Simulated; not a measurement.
ClH$_{5}$O$_{2}$S$_{2}$Si$_{2}$

The calculation's input:

```
crystal:
  periodic: [false, false, false]
  atoms:
    - { symbol: O, position_ang: [-0.6028, -1.1891, -1.5884] }
    - { symbol: Si, position_ang: [-0.769, -0.595, -0.0423] }
    - { symbol: O, position_ang: [-0.7931, -1.9208, 0.9336] }
    - { symbol: S, position_ang: [-2.6426, 0.2618, 0.1549] }
    - { symbol: Si, position_ang: [0.932, 0.9408, 0.4751] }
    - { symbol: S, position_ang: [2.8663, 0.1588, 0.0067] }
    - { symbol: Cl, position_ang: [0.7267, 2.6822, -0.5806] }
    - { symbol: H, position_ang: [0.1212, -1.7385, -1.784] }
    - { symbol: H, position_ang: [-1.6215, -2.3365, 1.0877] }
    - { symbol: H, position_ang: [-2.6259, 1.0829, -0.8671] }
    - { symbol: H, position_ang: [0.9123, 1.3273, 1.9525] }
    - { symbol: H, position_ang: [3.5734, 1.2711, 0.2857] }
basis:
  gaussian: { orbitals: def2-SVP }
hamiltonian:
  xc: b3lyp
  dispersion: d4
relax:
  f_tol: 0.015
  max_steps: 40
output:
  orbitals: {}
```

Launched as:

```sh
dft run input.yaml --threads 2 --pin off --max-ram 3072MiB --backend cpu --events-out ev --progress --plain --runs-dir out
```

The fields are those of the run's last geometry, not of the input's.

The calculation used RKS B3LYP-D4/def2-SVP.

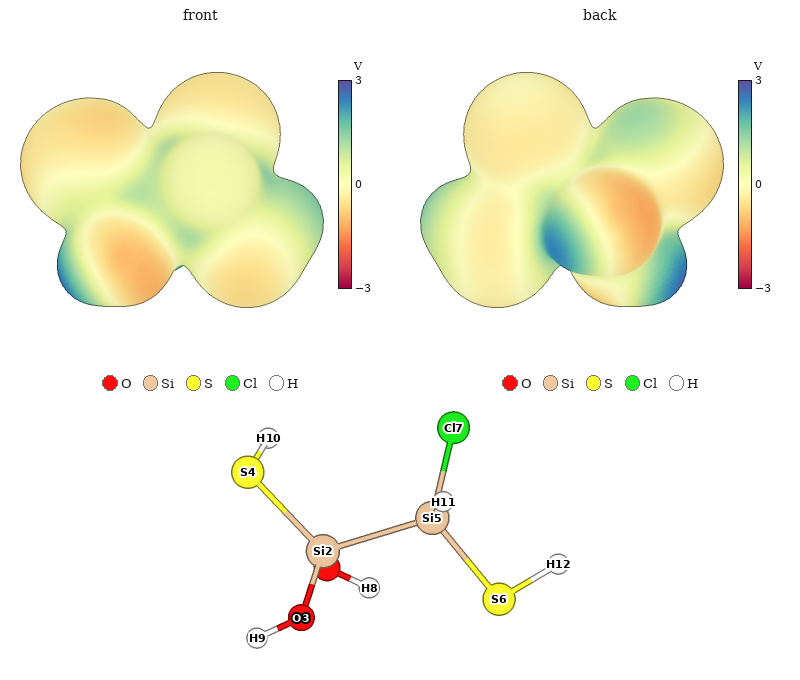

Figure 1. The electrostatic potential painted on the density surface at 0.002 e/bohr³, seen from the front and from behind; red is negative and blue positive. The bare structure is drawn below in the same view.

Describe the electrostatic potential map.

Answer. The most negative region (about −1.2 V, or −28 kcal/mol for a unit charge) lies over O1, the most positive (about +2.6 V, or +60 kcal/mol for a unit charge) over H9. O1 is a likely acceptor of a hydrogen bond.

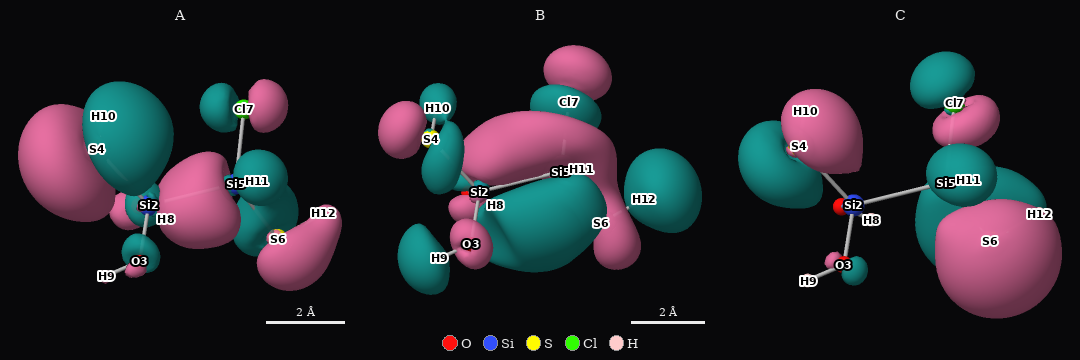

Figure 2. Three frontier orbitals at ±0.06 Å⁻³ᐟ² (teal and pink are the two phases), in no order.

Which picture is the HOMO−1, the HOMO and the LUMO?

Answer. C is the HOMO−1 (−7.44 eV). Its weight (Hirshfeld) is mainly on S6 (about 70 %) and S4 (about 10 %); largely a lone pair of S6. A is the HOMO (−7.13 eV). It lies mainly on S4 (about 60 %), Si2 (about 10 %), S6 (about 10 %) and Si5 (about 10 %). B is the LUMO (−0.61 eV). By Hirshfeld shares it lies mainly on Si5 (about 30 %), Si2 (about 15 %), S6 (about 15 %), Cl7 (about 10 %) and H12 (about 10 %).

What is the HOMO–LUMO gap?

Answer. 6.52 eV between the orbital energies.

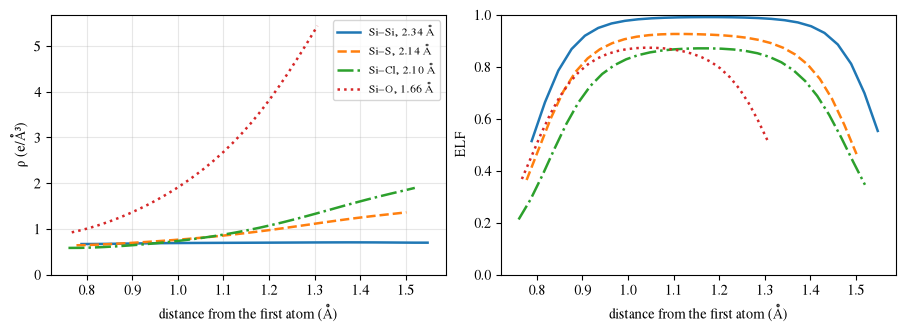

Figure 3. Total electron density and electron localisation function along straight lines between neighbouring atoms. The curves leave out the atomic cores.

Compare the contacts.

Answer. Si–Si (2.34 Å): ρ is about 0.7 e/Å³ halfway; the ELF peaks at about 1 between the atoms: a covalent bond.
Si–S (2.14 Å): ρ at the midpoint is about 0.83 e/Å³; the ELF peaks at about 0.95 between the atoms: a shared electron pair.
Si–Cl (2.10 Å): ρ at the midpoint is about 0.8 e/Å³; the ELF peaks at about 0.85 between the atoms: a polar covalent bond.
Si–O (1.66 Å): ρ at the midpoint is about 1.1 e/Å³; the ELF peaks at about 0.85 between the atoms (a polar covalent bond).

Cost: the B3LYP-D4/def2-SVP relaxation behind this (12 atoms in its input) took 83 s of wall time on 2 threads of AMD EPYC 7B13 (Zen 3), with a peak memory of 0.46 GiB. The host was shared, and the program was a development build.
